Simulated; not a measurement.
C2H2Al2B (charge −1)

```xyz
7

C     0.2135   -0.9587    0.9456
C    -0.0498    0.2389   -0.0710
Al   -0.7363    1.6320   -1.1248
Al   -1.6302   -1.1753    0.1471
B     0.2844    0.4796    1.3728
H     0.5240    1.2937    2.2183
H     1.0611   -1.6509    0.8264
```

Geometry: B3LYP-D3(BJ)/def2-SVPD.

Computed with an electronic-structure code, isolated molecule in a Gaussian basis; Kohn-Sham density functional theory, functional PBE0.

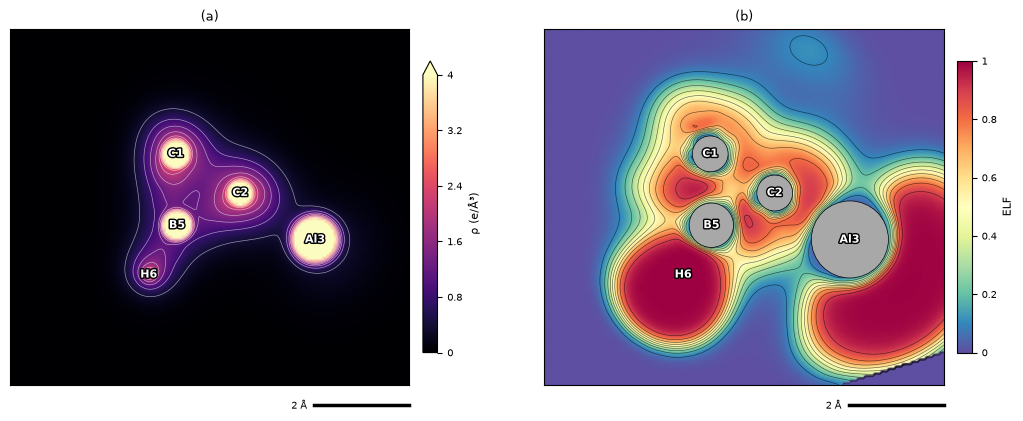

Figure 1. (a) total electron density; (b) ELF on the plane of atoms C1, B5 and H6. Grey discs cover the atomic cores in the ELF map.

Read the bonding off the picture.

Answer. The plane passes through C, Al, B and H nuclei.
C–B (1.50 Å): ρ at the midpoint is about 1.4 e/Å³; the ELF peaks at about 0.90 between the atoms (a covalent bond).
C–C (1.59 Å): ρ is about 1.3 e/Å³ halfway; the ELF peaks at about 0.80 between the atoms; a covalent bond.
C–Al (1.88 Å): ρ at the midpoint is about 0.67 e/Å³; the ELF peaks at about 0.85 in the valence shell of C, 0.7 Å from its nucleus, and is about 0.65 at the midpoint.
B–H (1.20 Å): ρ is about 1.2 e/Å³ halfway; the ELF climbs to about 1 towards the hydrogen, as it does in any bond to H; an ordinary covalent bond to hydrogen.

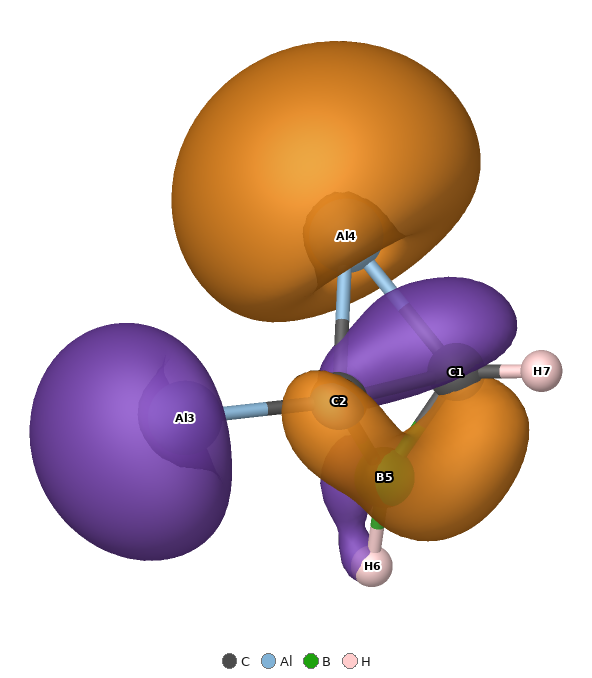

Figure 2. The HOMO−1 at ±0.08 Å⁻³ᐟ² (orange and purple are the two phases), seen at a tilt.

Where does this orbital lie, and at what energy?

Answer. It lies mainly on Al4 (about 60 %), Al3 (about 20 %) and C1 (about 10 %). Its energy is −1.47 eV.

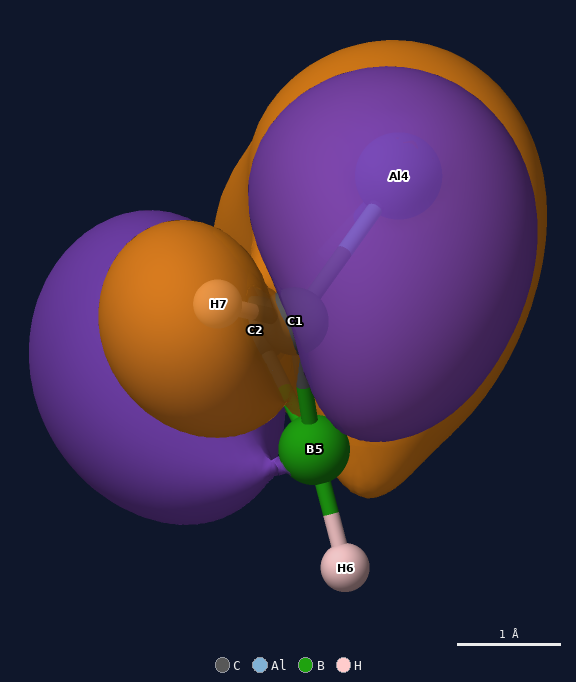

Figure 3. The HOMO at ±0.05 Å⁻³ᐟ² (orange and purple are the two phases), seen at an oblique angle.

Where does this orbital lie, and at what energy?

Answer. By Hirshfeld shares it lies mainly on C2 (about 25 %), C1 (about 20 %), Al4 (about 20 %) and Al3 (about 20 %). Its energy is −1.12 eV.

The run behind this (7 atoms in its input) took 7.5 s on 2 threads of Arm Neoverse V1. The command was `dft run input.yaml --threads 2 --pin off --max-ram 4350MiB --events-out events.jsonl --progress --plain --runs-dir runs`. The host was shared, and the program was a development build.
